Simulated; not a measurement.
## Simulated STM of Rh(211)

What would an STM show on Rh(211) at several biases?

Main program and level: unnamed code; plane-wave DFT, PBE, built-in PAW, in the first sound run; inputs show where later runs differ.

## (1) Starting point

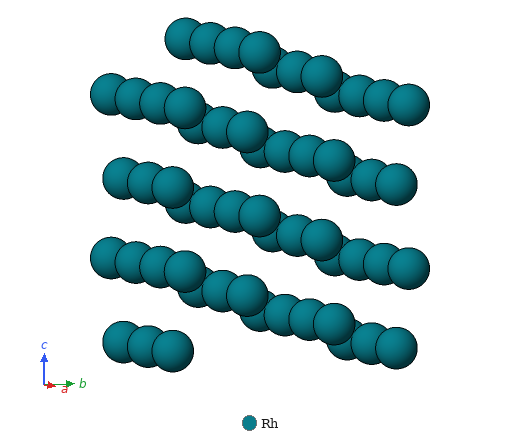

The cell as given, from the side, with the c axis up (rhodium blue). 3×1×1 cells are drawn. Some periodic images of atoms are drawn too.

The cell holds 12 atoms: 12 Rh. Its edges and angles: a = 2.687 Å, b = 6.582 Å, c = 25.532 Å, α = 90.0°, β = 90.0°, γ = 90.0°. Vacuum lies along c.

## (2) Relaxing the slab

The structure is relaxed first, because levels and dipoles at a surface follow the positions of the outer atoms.

input.yaml

```yaml
crystal:
  lattice:
    - [2.68700577, 0.0, 0.0]
    - [0.0, 6.58179307, 0.0]
    - [0.0, 0.0, 25.5323892707]
  atoms:
    - { symbol: Rh, position: [0.5, 0.0, 0.3329104813] }
    - { symbol: Rh, position: [0.0, 0.66666667, 0.3632903938] }
    - { symbol: Rh, position: [0.5, 0.33333333, 0.3936703063] }
    - { symbol: Rh, position: [0.0, 0.0, 0.4240502188] }
    - { symbol: Rh, position: [0.5, 0.66666667, 0.4544301313] }
    - { symbol: Rh, position: [0.0, 0.33333333, 0.4848100438] }
    - { symbol: Rh, position: [0.5, 0.0, 0.5151899562] }
    - { symbol: Rh, position: [0.0, 0.66666667, 0.5455698687] }
    - { symbol: Rh, position: [0.5, 0.33333333, 0.5759497812] }
    - { symbol: Rh, position: [0.0, 0.0, 0.6063296937] }
    - { symbol: Rh, position: [0.5, 0.66666667, 0.6367096062] }
    - { symbol: Rh, position: [0.0, 0.33333333, 0.6670895187] }
kpoints:
  mp_grid: { grid: [10, 4, 1] }
hamiltonian:
  xc: pbe
scf:
  occupations: { method: fermi_dirac, width: 0.1 }
  convergence: { dr2_threshold: 1.0e-08 }
efield:
  axis: 3
  dipole_correction: true
  ramp_position: 0.97
  ramp_width: 0.06
relax:
  f_tol: 0.015
  max_steps: 90
  constraints: [{ sites: [0, 1, 2, 3] }]
output:
  write_potential: true
  write_density: true
  volumetric_format: npy
```

Run with:

```sh
> dft run input.yaml --threads 4 --pin off --max-ram 6144MiB --backend cpu --events-out ev --progress --plain --runs-dir out
```

Numbers of over 12 decimals in the logs are rounded to 6 here.

Log:

```text
Engine: dft, aarch64-unknown-linux-gnu
Pseudopotentials: kind: paw
Pseudopotential: Rh, paw, valence charge 17, recommended cutoff 420 eV (normal), Rh.paw
Functional definition: PBE
  parameter kappa = 0.804
  parameter beta = 0.066725
  exchange = pbe_x(kappa = kappa, mu = beta*pi^2/3)
  correlation = pbe_c(beta = beta)
Crystal: 12 atoms, lattice volume = 451.548 Å³
Basis set: ecut = 420 eV, 8817 PW (Γ), exchange–correlation on 36×90×360 points (8 copies of the dense FFT grid, shifted against one another)
Bands: 123, of which v1, the nominal top of the filled ones, is band 102 counted from 1 (101 counted from 0)
Symmetry: 2 space group operations
k-points: 18 of 40 (time reversal used)
Non-local potential: Rh, projectors of the file, l = 0: 3, l = 1: 2, l = 2: 2, l = 3: 1
PAW form: soft (Blöchl's): semilocal exchange-correlation on the pseudo side does not see the compensation charge
PAW one-centre angular grid: Rh, 590 points (default); XC on 64 Gauss nodes
Initial density: superposition of atomic densities (neutral atoms: chi_scale 0, normalization atom), corrected by the library's trained network
Initial wavefunctions: pseudopotential atomic-orbital guess
Functional: x = pbe(κ = 0.804, μ = 0.219515), c = pbe(β = 0.066725)
SCF iter   1: F=—  HF=-76829.688591 eV  |F-HF|=—  |Δ(HF+E_count)|=         —  Δρ=6.33e-3  dr2=6.21e-1  ethr=1.77e-3  p=0.000 e·Å  D=3.03e-10 V/Å  ΔV_dip=-0.00 eV  dr2_dipole=8.10e-7  V_vac-E_F(+/−)=4.66/4.66 eV  ⟨swp⟩=7.9  Hψ=9990  notcnv=0  defer=34
efield: sawtooth ramp at fractional position 0.9700 (set: `efield.ramp_position`, or a place that a band, a saddle search or an elastic batch's reference lends), width 0.0600; the density the first Hamiltonian is built on has a dipole p = 0.000 e·Å; the dipole correction subtracts the counter field D = 3.03e-10 V/Å, which shifts the + side's vacuum level by -0.00 eV against the − side's; the planar-averaged density in the ramp window peaks in size at 1.3e-5 e/Å³
preconditioner: auto → LDOS  [metal: Δε(μ)=0.006 eV  Ē_g=5.375 eV  σ=0.100 eV  W_gap=0.01  n_scr=84 (ndim 8)  ℏωp=18.2 eV  f_vac=0.575  D(μ)=19.02/eV (n_scr^D=156)  β→1.0]
SCF iter   2: F=—  HF=-76829.682188 eV  |F-HF|=—  |Δ(HF+E_count)|=   6.40e-3  Δρ=2.59e-3  dr2=1.91e-2  ethr=3.04e-4  p=-0.000 e·Å  D=-9.34e-6 V/Å  ΔV_dip=0.00 eV  dr2_dipole=1.41e-6  V_vac-E_F(+/−)=4.84/4.84 eV  ⟨swp⟩=1.8  Hψ=2619  notcnv=0  defer=52
SCF iter   3: F=—  HF=-76829.680013 eV  |F-HF|=—  |Δ(HF+E_count)|=   2.18e-3  Δρ=9.66e-4  dr2=7.92e-3  ethr=9.37e-6  p=-0.000 e·Å  D=-5.74e-6 V/Å  ΔV_dip=0.00 eV  dr2_dipole=2.14e-6  V_vac-E_F(+/−)=4.83/4.83 eV  ⟨swp⟩=3.8  Hψ=5454  notcnv=0  defer=52
SCF iter   4: F=—  HF=-76829.679022 eV  |F-HF|=—  |Δ(HF+E_count)|=   9.91e-4  Δρ=2.83e-4  dr2=6.58e-4  ethr=3.88e-6  p=-0.000 e·Å  D=-7.79e-7 V/Å  ΔV_dip=0.00 eV  dr2_dipole=7.56e-7  V_vac-E_F(+/−)=4.84/4.84 eV  ⟨swp⟩=2.1  Hψ=3124  notcnv=0  defer=52
SCF iter   5: F=—  HF=-76829.678980 eV  |F-HF|=—  |Δ(HF+E_count)|=   4.23e-5  Δρ=7.14e-5  dr2=3.26e-5  ethr=3.22e-7  p=-0.000 e·Å  D=-1.06e-6 V/Å  ΔV_dip=0.00 eV  dr2_dipole=3.18e-8  V_vac-E_F(+/−)=4.84/4.84 eV  ⟨swp⟩=2.2  Hψ=3204  notcnv=0  defer=52
SCF iter   6: F=—  HF=-76829.678587 eV  |F-HF|=—  |Δ(HF+E_count)|=   3.93e-4  Δρ=2.39e-5  dr2=6.16e-6  ethr=1.60e-8  p=0.000 e·Å  D=6.37e-7 V/Å  ΔV_dip=-0.00 eV  dr2_dipole=7.59e-9  V_vac-E_F(+/−)=4.84/4.84 eV  ⟨swp⟩=2.1  Hψ=3261  notcnv=0  defer=52
SCF iter   7: F=—  HF=-76829.678398 eV  |F-HF|=—  |Δ(HF+E_count)|=   1.89e-4  Δρ=8.12e-6  dr2=3.50e-7  ethr=3.02e-9  p=0.000 e·Å  D=1.37e-7 V/Å  ΔV_dip=-0.00 eV  dr2_dipole=1.79e-10  V_vac-E_F(+/−)=4.84/4.84 eV  ⟨swp⟩=2.1  Hψ=3070  notcnv=0  defer=52
SCF iter   8: F=—  HF=-76829.678398 eV  |F-HF|=—  |Δ(HF+E_count)|=   6.30e-7  Δρ=2.70e-6  dr2=3.60e-8  ethr=1.72e-10  p=0.000 e·Å  D=1.60e-7 V/Å  ΔV_dip=-0.00 eV  dr2_dipole=1.72e-11  V_vac-E_F(+/−)=4.84/4.84 eV  ⟨swp⟩=2.7  Hψ=4264  notcnv=0  defer=52
SCF iter   9: F=-76829.678398 eV  HF=-76829.678398 eV  |F-HF|=3.19e-8  |Δ(HF+E_count)|=   9.34e-8  Δρ=9.59e-7  dr2=5.74e-9  ethr=4.90e-12  p=0.000 e·Å  D=3.51e-8 V/Å  ΔV_dip=-0.00 eV  dr2_dipole=4.77e-12  V_vac-E_F(+/−)=4.84/4.84 eV  ⟨swp⟩=10.1  Hψ=15638  notcnv=0
SCF 1 converged in 9 iterations: F = -76829.678398 eV  dr2 = 5.74e-9
  greatest PAW one-centre occupation: 1.000 electrons in one spin orbital (limit 2), on the Rh atom at site 6 (counted from 0), in its partial waves of l = 0
relax step   1: F+E_penalty+E_count = -76829.67839849 eV  Δ(F+E_penalty+E_count) = +0.000e0 eV  max|allowed force component| = 5.681e-1 eV/Å  Δτ_max = 0.0000 Å  (9 SCF iters, accepted)
Initial density: handed on by an earlier stage of this run
Initial wavefunctions: those handed on with the density
iter 1 solved again at ethr=2.70e-4 eV; its pass at ethr=3.10e-3 eV (dr2=5.50e-1 eV) is discarded
SCF iter   1: F=—  HF=-76829.754769 eV  |F-HF|=—  |Δ(HF+E_count)|=         —  Δρ=7.82e-3  dr2=4.90e-1  ethr=2.70e-4  p=0.000 e·Å  D=1.59e-7 V/Å  ΔV_dip=-0.00 eV  dr2_dipole=7.62e-2  V_vac-E_F(+/−)=4.84/4.84 eV  ⟨swp⟩=1.3  Hψ=7139  notcnv=0  defer=51
efield: sawtooth ramp at fractional position 0.9700 (set: `efield.ramp_position`, or a place that a band, a saddle search or an elastic batch's reference lends), width 0.0600; the density the first Hamiltonian is built on has a dipole p = 0.000 e·Å; the dipole correction subtracts the counter field D = 1.59e-7 V/Å, which shifts the + side's vacuum level by -0.00 eV against the − side's; the planar-averaged density in the ramp window peaks in size at 1.5e-6 e/Å³
preconditioner: auto → LDOS  [metal: Δε(μ)=0.014 eV  Ē_g=5.415 eV  σ=0.100 eV  W_gap=0.04  n_scr=84 (ndim 8)  ℏωp=18.2 eV  f_vac=0.576  D(μ)=19.03/eV (n_scr^D=156)  β→1.0]
SCF iter   2: F=—  HF=-76829.737146 eV  |F-HF|=—  |Δ(HF+E_count)|=   1.76e-2  Δρ=3.66e-3  dr2=3.52e-2  ethr=2.40e-4  p=-0.003 e·Å  D=-1.09e-3 V/Å  ΔV_dip=0.03 eV  dr2_dipole=1.38e-4  V_vac-E_F(+/−)=4.87/4.84 eV  ⟨swp⟩=2.2  Hψ=3238  notcnv=0  defer=51
SCF iter   3: F=—  HF=-76829.730545 eV  |F-HF|=—  |Δ(HF+E_count)|=   6.60e-3  Δρ=1.31e-3  dr2=1.06e-2  ethr=1.72e-5  p=-0.001 e·Å  D=-4.79e-4 V/Å  ΔV_dip=0.01 eV  dr2_dipole=9.16e-4  V_vac-E_F(+/−)=4.85/4.84 eV  ⟨swp⟩=2.9  Hψ=4463  notcnv=0  defer=51
SCF iter   4: F=—  HF=-76829.729434 eV  |F-HF|=—  |Δ(HF+E_count)|=   1.11e-3  Δρ=3.76e-4  dr2=8.35e-4  ethr=5.18e-6  p=-0.002 e·Å  D=-8.85e-4 V/Å  ΔV_dip=0.02 eV  dr2_dipole=9.88e-6  V_vac-E_F(+/−)=4.86/4.84 eV  ⟨swp⟩=2.0  Hψ=3100  notcnv=0  defer=51
[...]
SCF iter   5: F=—  HF=-76829.734459 eV  |F-HF|=—  |Δ(HF+E_count)|=   3.87e-4  Δρ=2.91e-5  dr2=6.73e-6  ethr=2.41e-8  p=-0.003 e·Å  D=-1.35e-3 V/Å  ΔV_dip=0.03 eV  dr2_dipole=4.77e-8  V_vac-E_F(+/−)=4.87/4.83 eV  ⟨swp⟩=3.4  Hψ=4448  notcnv=0  defer=51
SCF iter   6: F=—  HF=-76829.734278 eV  |F-HF|=—  |Δ(HF+E_count)|=   1.82e-4  Δρ=1.03e-5  dr2=8.30e-7  ethr=3.30e-9  p=-0.003 e·Å  D=-1.34e-3 V/Å  ΔV_dip=0.03 eV  dr2_dipole=4.36e-10  V_vac-E_F(+/−)=4.87/4.83 eV  ⟨swp⟩=1.6  Hψ=2359  notcnv=0  defer=51
SCF iter   7: F=—  HF=-76829.734279 eV  |F-HF|=—  |Δ(HF+E_count)|=   1.23e-6  Δρ=2.57e-6  dr2=3.66e-8  ethr=4.07e-10  p=-0.003 e·Å  D=-1.33e-3 V/Å  ΔV_dip=0.03 eV  dr2_dipole=2.55e-9  V_vac-E_F(+/−)=4.87/4.83 eV  ⟨swp⟩=2.1  Hψ=2819  notcnv=0  defer=51
SCF iter   8: F=-76829.734279 eV  HF=-76829.734279 eV  |F-HF|=1.07e-8  |Δ(HF+E_count)|=   1.31e-7  Δρ=9.28e-7  dr2=4.42e-9  ethr=4.90e-12  p=-0.003 e·Å  D=-1.33e-3 V/Å  ΔV_dip=0.03 eV  dr2_dipole=4.67e-12  V_vac-E_F(+/−)=4.87/4.83 eV  ⟨swp⟩=10.4  Hψ=16477  notcnv=0
SCF 3 converged in 8 iterations: F = -76829.734279 eV  dr2 = 4.42e-9
  greatest PAW one-centre occupation: 1.000 electrons in one spin orbital (limit 2), on the Rh atom at site 5 (counted from 0), in its partial waves of l = 0
relax step   3: F+E_penalty+E_count = -76829.73427905 eV  Δ(F+E_penalty+E_count) = -5.431e-3 eV  max|allowed force component| = 4.082e-2 eV/Å  Δτ_max = 0.0224 Å  (8 SCF iters, accepted)
SCF iter   1: F=—  HF=-76829.735111 eV  |F-HF|=—  |Δ(HF+E_count)|=         —  Δρ=3.33e-4  dr2=5.85e-4  ethr=1.19e-5  p=-0.003 e·Å  D=-1.33e-3 V/Å  ΔV_dip=0.03 eV  dr2_dipole=1.20e-4  V_vac-E_F(+/−)=4.87/4.83 eV  ⟨swp⟩=2.0  Hψ=3826  notcnv=0  defer=51
efield: sawtooth ramp at fractional position 0.9700 (set: `efield.ramp_position`, or a place that a band, a saddle search or an elastic batch's reference lends), width 0.0600; the density the first Hamiltonian is built on has a dipole p = -0.003 e·Å; the dipole correction subtracts the counter field D = -1.33e-3 V/Å, which shifts the + side's vacuum level by +0.03 eV against the − side's; the planar-averaged density in the ramp window peaks in size at 2.1e-6 e/Å³
preconditioner: auto → LDOS  [metal: Δε(μ)=0.021 eV  Ē_g=5.401 eV  σ=0.100 eV  W_gap=0.05  n_scr=84 (ndim 8)  ℏωp=18.2 eV  f_vac=0.576  D(μ)=19.04/eV (n_scr^D=156)  β→1.0]
SCF iter   2: F=—  HF=-76829.735086 eV  |F-HF|=—  |Δ(HF+E_count)|=   2.44e-5  Δρ=1.38e-4  dr2=6.84e-5  ethr=2.87e-7  p=-0.004 e·Å  D=-1.41e-3 V/Å  ΔV_dip=0.04 eV  dr2_dipole=4.41e-6  V_vac-E_F(+/−)=4.87/4.83 eV  ⟨swp⟩=2.0  Hψ=3584  notcnv=0  defer=51
SCF iter   3: F=—  HF=-76829.734698 eV  |F-HF|=—  |Δ(HF+E_count)|=   3.89e-4  Δρ=6.15e-5  dr2=2.06e-5  ethr=3.36e-8  p=-0.003 e·Å  D=-1.32e-3 V/Å  ΔV_dip=0.03 eV  dr2_dipole=8.40e-8  V_vac-E_F(+/−)=4.87/4.83 eV  ⟨swp⟩=2.6  Hψ=4136  notcnv=0  defer=51
SCF iter   4: F=—  HF=-76829.734692 eV  |F-HF|=—  |Δ(HF+E_count)|=   5.64e-6  Δρ=1.83e-5  dr2=1.19e-6  ethr=1.01e-8  p=-0.003 e·Å  D=-1.36e-3 V/Å  ΔV_dip=0.03 eV  dr2_dipole=1.89e-8  V_vac-E_F(+/−)=4.87/4.83 eV  ⟨swp⟩=2.9  Hψ=3865  notcnv=0  defer=51
SCF iter   5: F=—  HF=-76829.734495 eV  |F-HF|=—  |Δ(HF+E_count)|=   1.97e-4  Δρ=4.34e-6  dr2=1.18e-7  ethr=5.84e-10  p=-0.003 e·Å  D=-1.36e-3 V/Å  ΔV_dip=0.03 eV  dr2_dipole=2.47e-9  V_vac-E_F(+/−)=4.87/4.83 eV  ⟨swp⟩=2.3  Hψ=3547  notcnv=0  defer=51
SCF iter   6: F=—  HF=-76829.734495 eV  |F-HF|=—  |Δ(HF+E_count)|=   2.29e-7  Δρ=1.83e-6  dr2=1.93e-8  ethr=5.77e-11  p=-0.003 e·Å  D=-1.37e-3 V/Å  ΔV_dip=0.03 eV  dr2_dipole=6.08e-11  V_vac-E_F(+/−)=4.87/4.83 eV  ⟨swp⟩=2.1  Hψ=3279  notcnv=0  defer=51
SCF iter   7: F=-76829.734495 eV  HF=-76829.734495 eV  |F-HF|=1.09e-8  |Δ(HF+E_count)|=   5.04e-8  Δρ=5.15e-7  dr2=1.37e-9  ethr=4.90e-12  p=-0.003 e·Å  D=-1.37e-3 V/Å  ΔV_dip=0.03 eV  dr2_dipole=1.43e-11  V_vac-E_F(+/−)=4.87/4.83 eV  ⟨swp⟩=9.3  Hψ=15195  notcnv=0
SCF 4 converged in 7 iterations: F = -76829.734495 eV  dr2 = 1.37e-9
relax step   4: F+E_penalty+E_count = -76829.73449506 eV  Δ(F+E_penalty+E_count) = -2.160e-4 eV  max|allowed force component| = 1.058e-2 eV/Å  Δτ_max = 0.0047 Å  (7 SCF iters, accepted)
NSCF: frozen V_eff on 18 k-points
the band table was solved once a step of the walk had ended and its energy, with any forces and stress, was formed, with the checks that follow a solve (10969 applications of the Hamiltonian). They found nothing against the state; the energy, forces and stress were not computed again (output.eigenvalues in the input reference)
SCF converged after 7 iterations
Free energy (F): -76829.734495 eV
Harris-Foulkes:  -76829.734495 eV  (|F-HF|=1.09e-8)
Internal energy: -76829.098099 eV  (E = F + TS)
E sigma→0 (E₀):  -76829.416297 eV
Entropy (-TS):   -0.636396 eV (-53.033 meV/atom)
Fermi energy:    5.088611 eV
Dipole field:    D = -0.001363 V/Å  (p = -0.003402 e·Å, saw-weighted, corrected)
Work function:   Φ+ = 4.8683 eV   Φ− = 4.8335 eV
Levels:          The Fermi level and band energies are counted from a zero that moves with the ramp; work functions are not
--- Per-component energies (eV) ---
  E_band       = -4493.138678
  E_kinetic    = 6870.025599
  E_local      = -384352.476371  (includes V_loc(G=0)·N_el)
  E_nonlocal   = 4265.737114
  E_hartree    = 187656.452252
  E_xc         = -2653.858894
  E_vxc        = -3330.317901  (∫ρ·V_xc dr)
  E_paw        = -43046.635907  (= ΣΔE_a)
  E_vpaw       = -3259.018362  (= ΣTr[D̂ρ^β])
  E_aug_tail   = 0.010249  (compensation charges beyond the density's cutoff)
  E_efield     = 0.000002  (sawtooth field / dipole correction)
  E_vefield    = 0.001669  (∫n·V_field dr)
  E_ewald      = 154431.647857
  E_smearing   = -0.636396  (= −TS)
  E_closure    = -0.000000  (closes the sum)
  Σ components = -76829.734495   (vs F -76829.734495, Δ=0.00e0)
--- Forces (eV/Å), atoms counted from 1 ---
  atom   1  Rh     0.00000000    -0.12270804     0.59925379
  atom   2  Rh     0.00000000     0.11902213     0.10450745
  atom   3  Rh     0.00000000     0.07382957    -0.52098599
  atom   4  Rh     0.00000000    -0.07180323    -0.18785852
  atom   5  Rh     0.00000000     0.00158631    -0.00290296
  atom   6  Rh     0.00000000    -0.00075585     0.00268818
  atom   7  Rh     0.00000000     0.00198047     0.00011530
  atom   8  Rh     0.00000000    -0.00295738     0.00192956
  atom   9  Rh     0.00000000     0.00188558    -0.00295239
  atom  10  Rh     0.00000000     0.00001008     0.01058070
  atom  11  Rh     0.00000000     0.00823798    -0.00075414
  atom  12  Rh     0.00000000    -0.00831945    -0.00364428
  max |Σ_I F_I| component: 2.33e-5 eV/Å
--- Band table (eV; the first three rows and the last of 18) ---
  k-point 0: bands = [... 98 lower, 4.5290, 4.6465, 4.7065, 4.7919, 4.8197, 4.9845, 5.1629, 5.3204, ... 17 higher]
  k-point 1: bands = [... 98 lower, 4.5331, 4.7052, 4.8680, 4.8930, 4.9010, 4.9602, 5.1757, 5.1835, ... 17 higher]
  k-point 2: bands = [... 98 lower, 4.4786, 4.7066, 4.8445, 4.9133, 4.9290, 5.0170, 5.0581, 5.1708, ... 17 higher]
  k-point 17: bands = [... 98 lower, 5.3592, 5.3597, 5.6187, 5.6259, 5.7079, 5.7248, 5.8607, 5.8754, ... 17 higher]
--- Relaxed structure (4 steps of the walk, 4 accepted, 0 SCFs on fresh bases) ---
  F+E_penalty+E_count = -76829.73449506 eV   max|allowed force component| = 1.058e-2 eV/Å
  atoms:
    - { symbol: Rh, position: [0.500000, 0.0, 0.3329104813] }
    - { symbol: Rh, position: [0.0, 0.66666667, 0.363290] }
    - { symbol: Rh, position: [0.500000, 0.333333, 0.3936703063] }
    - { symbol: Rh, position: [0.0, 0.0, 0.424050] }
    - { symbol: Rh, position: [0.500000, 0.662744, 0.454709] }
    - { symbol: Rh, position: [0.0, 0.329582, 0.485513] }
    - { symbol: Rh, position: [0.500000, -0.00116017, 0.515967] }
    - { symbol: Rh, position: [0.0, 0.667259, 0.545181] }
    - { symbol: Rh, position: [0.500000, 0.329350, 0.576321] }
    - { symbol: Rh, position: [0.0, -0.0050324, 0.610173] }
    - { symbol: Rh, position: [0.500000, 0.662827, 0.636153] }
    - { symbol: Rh, position: [0.0, 0.334278, 0.664873] }
```

Elapsed: 99 s, on 4 threads of Arm Neoverse V2, shared host; peak memory 1.6 GiB; 6.5 min of CPU time.

The steps of the relaxation:

```
step  energy less that of the first step (eV)  largest force component (eV/Å)
   1                                   0.0000                          0.5681
   2                                  -0.0504                          0.2623
   3                                  -0.0559                          0.0408
   4                                  -0.0561                          0.0106
```

Forces are held to the 2 operations that the run works with; a distortion that breaks them can't arise in this run.

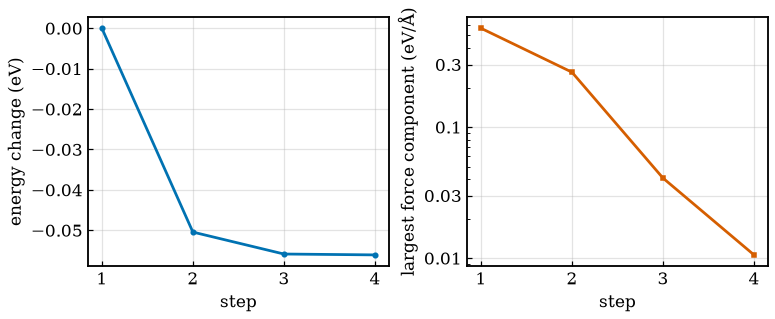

Energy and largest force along the relaxation.

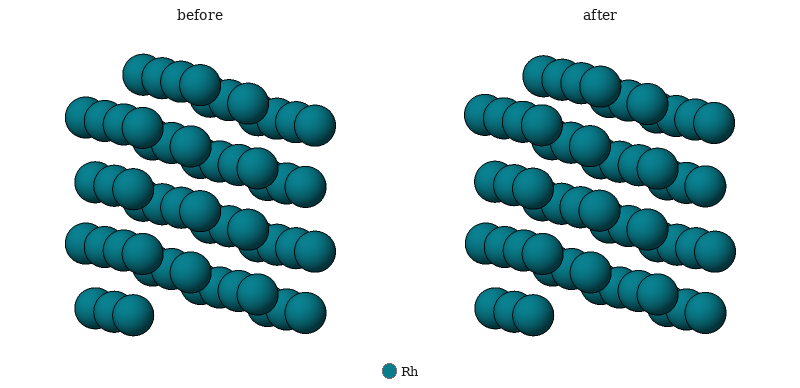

The structure before and after the relaxation, drawn at the same scale.

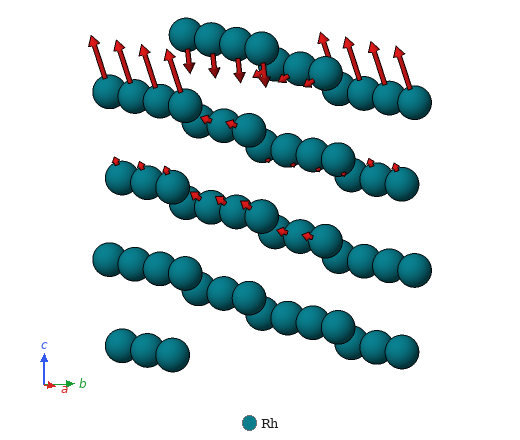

Displacements in the relaxation, exaggerated; the longest in the cell stands for 0.10 Å. 3×1×1 cells are drawn. Some periodic images of atoms are drawn too.

The atoms that moved most (Å):

| atom | dx | dy | dz | length |
| --- | --- | --- | --- | --- |
| Rh10 | 0.000 | -0.033 | 0.098 | 0.104 |
| Rh12 | 0.000 | 0.006 | -0.057 | 0.057 |
| Rh6 | 0.000 | -0.025 | 0.018 | 0.031 |
| Rh11 | 0.000 | -0.025 | -0.014 | 0.029 |
| Rh9 | 0.000 | -0.026 | 0.009 | 0.028 |
| Rh5 | 0.000 | -0.026 | 0.007 | 0.027 |
| Rh7 | 0.000 | -0.008 | 0.020 | 0.021 |
| Rh8 | 0.000 | 0.004 | -0.010 | 0.011 |

Numbers from this step:

```
energy at zero smearing        : -76829.4163 eV
work function, upper face      : 4.868 eV
work function, lower face      : 4.833 eV
dipole along the normal        : -0.003402 e·Å
step between the vacuum levels : 0.03481 eV
```

The relaxation took 4 steps and lowered the energy by 0.056 eV; the largest force on the free atoms ends at 0.011 eV/Å.

The work function of the upper face is 4.87 eV.

(Continued in part 2 of 3.)

[Logs are printed without paths, hosts, clocks, repeated set-up lines and the standing remarks that a program may print on its own settings, such as how far it seeks lower states.]

[Hosts, paths, dates, database ids (printed as entryN), source tags and the programs' standing remarks are cut or masked in the printed files.]
